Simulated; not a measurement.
# Single-point calculation, with input and output: CdTe

CdTe (F-43m, 4 atoms in the cell), computed with DFT, PBE, PAW with the program's default frozen-core files, scalar-relativistic, no spin polarisation.

It belongs to a series of runs on one base structure; here: bulk in the slab's orientation, PAW files. Figures and captions count atoms from 1; the log counts them from 0 in places.

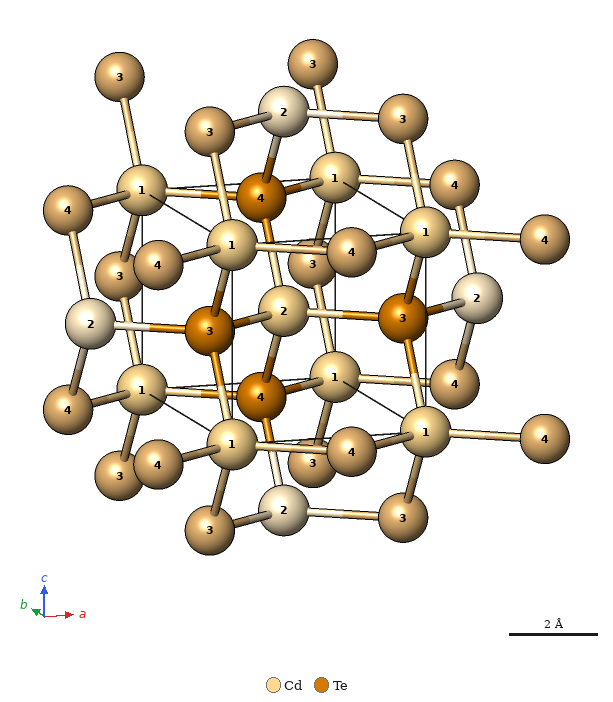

*The structure (ball-and-stick view of the cell of the calculation, seen slightly off an axis; neighbours outside the cell are drawn fainter; atoms are numbered from 1 in the order of the input).*

### Input
```yaml
crystal:
  lattice:
    - [-3.3078829538, 3.3078829538, 0.0]
    - [0.0, 0.0, 6.6157659075]
    - [3.3078829538, 3.3078829538, 0.0]
  atoms:
    - { symbol: Cd, position: [0.0, 0.0, 0.0] }
    - { symbol: Cd, position: [0.5, 0.5, 0.5] }
    - { symbol: Te, position: [0.0, 0.25, 0.5] }
    - { symbol: Te, position: [0.5, 0.75, 0.0] }
kpoints:
  mp_grid: { grid: [6, 4, 6] }
scf:
  occupations: { method: fermi_dirac, width: 0.02 }
hamiltonian:
  xc: pbe
  pseudopotentials: { kind: paw }
output:
  forces: true
  stress: true
  eigenvalues: true
```

Launch command:
```bash
dft run input.yaml --threads 3 --pin off --max-ram 8192MiB --backend cpu --events-out ev --progress --plain --runs-dir out
```

### Log
```
Engine: dft, aarch64-unknown-linux-gnu
Pseudopotentials: kind: paw
Pseudopotential: Cd, paw, valence charge 20, recommended cutoff 420 eV (normal), Cd.paw
Pseudopotential: Te, paw, valence charge 16, recommended cutoff 420 eV (normal), Te.paw
Functional definition: PBE
  parameter kappa = 0.804
  parameter beta = 0.06672455060314922
  exchange = pbe_x(kappa = kappa, mu = beta*pi^2/3)
  correlation = pbe_c(beta = beta)
Crystal: 4 atoms, lattice volume = 144.781 Å³
Basis set: ecut = 420 eV, 2839 PW (Γ), exchange–correlation on 64×90×64 points (8 copies of the dense FFT grid, shifted against one another)
Bands: 44, of which v1, the nominal top of the filled ones, is band 36 counted from 1 (35 counted from 0)
Symmetry: 16 space group operations
Space group: F-43m (ITA 216), of the structure as read, at distance tolerance 5.3e-5 Å
k-points: 30 of 144 (time reversal used)
Non-local potential: Cd, projectors of the file, l = 0: 3, l = 1: 2, l = 2: 2, l = 3: 1
Non-local potential: Te, projectors of the file, l = 0: 2, l = 1: 2, l = 2: 2, l = 3: 2
PAW form: soft (Blöchl's): semilocal exchange-correlation on the pseudo side does not see the compensation charge
PAW one-centre angular grid: Cd, 590 points (default); XC on 64 Gauss nodes
PAW one-centre angular grid: Te, 590 points (default); XC on 64 Gauss nodes
Initial density: superposition of atomic densities (neutral atoms: chi_scale 0, normalization atom), corrected by the library's trained network
Initial wavefunctions: pseudopotential atomic-orbital guess
Functional: x = pbe(κ = 0.804, μ = 0.2195149727645171), c = pbe(β = 0.06672455060314922)
SCF iter   1: F=—  HF=-30470.675228 eV  |F-HF|=—  |Δ(HF+E_count)|=         —  Δρ=1.35e-3  dr2=6.57e-3  ethr=1.77e-3  ⟨swp⟩=8.1  Hψ=5438  notcnv=0  defer=1
preconditioner: auto → Resta (q_TF=auto, 2.428 Å⁻¹)  ε∞=3.7  [insulator: Δε(μ)=0.563 eV  Ē_g=11.172 eV  σ=0.020 eV  W_gap=1.00  n_scr=36 (ndim 8)  ℏωp=18.5 eV  f_vac=0.208  D(μ)=0.00/eV (n_scr^D=0)  ε∞_Penn≈3.7]
SCF iter   2: F=—  HF=-30470.674554 eV  |F-HF|=—  |Δ(HF+E_count)|=   6.74e-4  Δρ=8.05e-4  dr2=2.21e-3  ethr=9.12e-6  ⟨swp⟩=2.1  Hψ=2260  notcnv=0  defer=83
SCF iter   3: F=—  HF=-30470.674408 eV  |F-HF|=—  |Δ(HF+E_count)|=   1.46e-4  Δρ=4.08e-4  dr2=1.80e-4  ethr=3.08e-6  ⟨swp⟩=2.0  Hψ=1934  notcnv=0  defer=53
automatic band count: iteration 3 solves 43 bands in place of 44: the levels show a gap, and the empty bands left out lie too high to hold charge; the band table lists the bands solved (type scf.n_extra_bands for more)
SCF iter   4: F=—  HF=-30470.674385 eV  |F-HF|=—  |Δ(HF+E_count)|=   2.36e-5  Δρ=1.21e-4  dr2=3.59e-5  ethr=2.50e-7  ⟨swp⟩=2.0  Hψ=2172  notcnv=0  defer=53
SCF iter   5: F=—  HF=-30470.674367 eV  |F-HF|=—  |Δ(HF+E_count)|=   1.77e-5  Δρ=5.11e-5  dr2=7.72e-6  ethr=4.99e-8  ⟨swp⟩=2.1  Hψ=1797  notcnv=0  defer=53
SCF iter   6: F=—  HF=-30470.674376 eV  |F-HF|=—  |Δ(HF+E_count)|=   8.50e-6  Δρ=1.37e-5  dr2=4.09e-7  ethr=1.07e-8  ⟨swp⟩=2.0  Hψ=1777  notcnv=0  defer=53
SCF iter   7: F=-30470.674377 eV  HF=-30470.674377 eV  |F-HF|=1.08e-8  |Δ(HF+E_count)|=   1.05e-6  Δρ=6.82e-6  dr2=8.40e-8  ethr=1.39e-10  ⟨swp⟩=10.1  Hψ=5833  notcnv=0
SCF 1 converged in 7 iterations: F = -30470.674377 eV  dr2 = 8.40e-8
  greatest PAW one-centre occupation: 1.000 electrons in one spin orbital (limit 2), on the Cd atom at site 1 (counted from 0), in its partial waves of l = 0
SCF converged after 7 iterations
Free energy (F): -30470.674377 eV
Harris-Foulkes:  -30470.674377 eV  (|F-HF|=1.08e-8)
Internal energy: -30470.674377 eV  (E = F + TS)
E sigma→0 (E₀):  -30470.674377 eV
Fermi energy:    6.922958 eV
--- Per-component energies (eV) ---
  E_band       = -1629.357049
  E_kinetic    = 1369.152982
  E_local      = -11106.427610  (includes V_loc(G=0)·N_el)
  E_nonlocal   = -553.481235
  E_hartree    = 5576.597238
  E_xc         = -600.943164
  E_vxc        = -650.008042  (∫ρ·V_xc dr)
  E_paw        = -17492.085467  (= ΣΔE_a)
  E_vpaw       = -1841.795788  (= ΣTr[D̂ρ^β])
  E_aug_tail   = -0.000312  (compensation charges beyond the density's cutoff)
  E_ewald      = -7663.486808
  E_smearing   = -0.000000  (= −TS)
  E_closure    = -0.000000  (closes the sum)
  Σ components = -30470.674377   (vs F -30470.674377, Δ=0.00e0)
--- Forces (eV/Å), atoms counted from 1 ---
  atom   1  Cd     0.00000000    -0.00000000     0.00000000
  atom   2  Cd     0.00000000     0.00000000     0.00000000
  atom   3  Te     0.00000000     0.00000000     0.00000000
  atom   4  Te     0.00000000     0.00000000     0.00000000
  max |Σ_I F_I| component: 1.08e-17 eV/Å
--- Stress (GPa, compression-positive) ---
        0.049636      -0.000000      -0.000000
        0.000000       0.049636      -0.000000
        0.000000      -0.000000       0.025193
  P = ⅓ Tr σ = 0.0415 GPa (0.415 kbar)
--- Band table (eV; the first three rows and the last of 30) ---
  k-point 0: bands = ["-95.3638", "-95.3638", "-56.4262", "-56.4262", "-56.4260", "-56.4260", "-56.4260", "-56.4260", "-29.2740", "-29.2740", "-29.2737", "-29.2735", "-29.2735", "-29.2734", "-29.2683", "-29.2682", "-29.2674", "-29.2671", "-4.2217", "-3.7761", "-1.4687", "-1.4687", "-1.4687", "-1.3333", "-1.3333", "-1.3316", "-1.2510", "-1.2507", "-1.2252", "-0.8277", "2.6058", "4.9579", "4.9579", "6.6173", "6.6177", "6.6177", "7.2056", "9.2967", "9.3644", "11.2696", "11.2696", "11.2700", "13.9902"]
  k-point 1: bands = ["-95.3638", "-95.3638", "-56.4262", "-56.4262", "-56.4260", "-56.4260", "-56.4260", "-56.4260", "-29.2740", "-29.2739", "-29.2737", "-29.2736", "-29.2736", "-29.2733", "-29.2682", "-29.2682", "-29.2674", "-29.2671", "-4.1622", "-3.7784", "-1.4598", "-1.4534", "-1.4207", "-1.3595", "-1.3426", "-1.3039", "-1.2536", "-1.2494", "-1.2321", "-0.8011", "2.6557", "4.5597", "5.0897", "5.3652", "6.2968", "6.5471", "8.2520", "9.4317", "10.2557", "11.0849", "11.4076", "11.7044", "14.2099"]
  k-point 2: bands = ["-95.3638", "-95.3638", "-56.4262", "-56.4262", "-56.4260", "-56.4260", "-56.4260", "-56.4260", "-29.2740", "-29.2739", "-29.2738", "-29.2736", "-29.2734", "-29.2732", "-29.2682", "-29.2681", "-29.2674", "-29.2672", "-4.0214", "-3.8029", "-1.4355", "-1.4229", "-1.3828", "-1.3682", "-1.2805", "-1.2722", "-1.2582", "-1.2462", "-1.2267", "-0.8189", "2.7698", "4.0448", "4.2818", "5.4442", "5.5132", "6.3094", "9.1135", "9.6547", "11.3026", "11.6094", "11.8000", "12.1099", "13.3693"]
  k-point 29: bands = ["-95.3638", "-95.3638", "-56.4262", "-56.4262", "-56.4260", "-56.4260", "-56.4260", "-56.4260", "-29.2740", "-29.2740", "-29.2739", "-29.2739", "-29.2729", "-29.2729", "-29.2680", "-29.2680", "-29.2674", "-29.2674", "-3.7774", "-3.7774", "-1.3670", "-1.3670", "-1.3596", "-1.3596", "-1.2744", "-1.2744", "-1.2494", "-1.2494", "-0.7639", "-0.7639", "2.7240", "2.7240", "4.5350", "4.5350", "4.6734", "4.6734", "10.6549", "10.6549", "11.3201", "11.3201", "12.1076", "12.1076", "12.9587"]
```

### Key numbers

- outcome: converged
- space group (tolerance 0.01 Å): F-43m (216)
- electrons treated: 72
- free energy: −30470.6744 eV
- Fermi energy: 6.923 eV
- pressure: 0.04 GPa
- largest force (length of the vector): under 0.001 eV/Å
- hardware: 3 threads of Arm Neoverse V1, 24 GiB of memory available, shared host
- wall time: 6.3 s (CPU time 17 s)
- peak memory: 0.45 GiB
